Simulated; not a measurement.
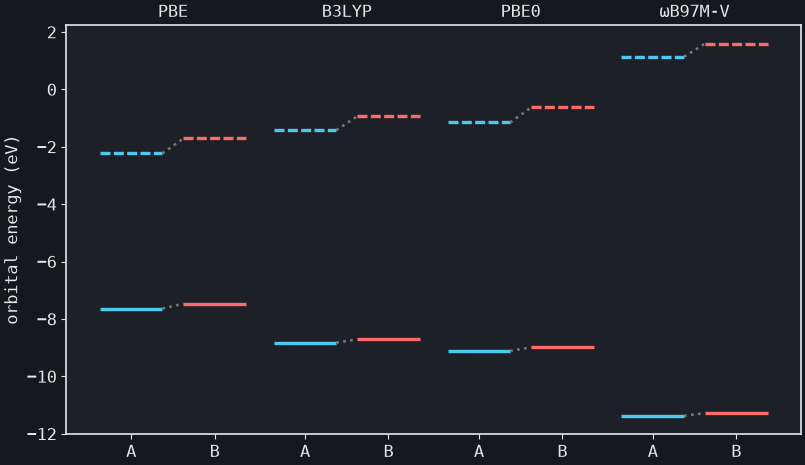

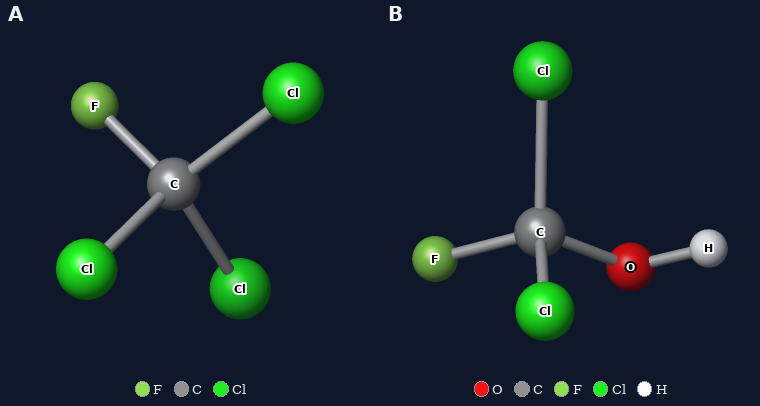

One change: A, CCl₃F (SMILES FC(Cl)(Cl)Cl), becomes B, CHCl₂FO (SMILES OC(F)(Cl)Cl). Cl on C is replaced by OH. HOMO (solid) and LUMO (dashed) computed in def2-TZVPP at PBE0-D4/def2-TZVP geometries, both minima by their frequencies, gas phase. Empty levels above zero depend strongly on the basis.

What does the change do to HOMO and LUMO?

Answer. PBE: the HOMO rises by 0.17 eV, the LUMO rises by 0.52 eV, and the separation goes from 5.41 to 5.75 eV. B3LYP: the HOMO rises by 0.12 eV, the LUMO rises by 0.48 eV, and the separation goes from 7.40 to 7.77 eV. PBE0: the HOMO rises by 0.13 eV, the LUMO rises by 0.52 eV, and the separation goes from 7.96 to 8.36 eV. ωB97M-V: the HOMO rises by 0.09 eV, the LUMO rises by 0.46 eV, and the separation goes from 12.51 to 12.88 eV.

Do the functionals agree on the effect?

Answer. They agree on the direction for both levels; the HOMO shift lies between 0.09 and 0.17 eV and the LUMO shift between 0.46 and 0.52 eV, while the separations themselves differ by up to 7.1 eV between functionals.
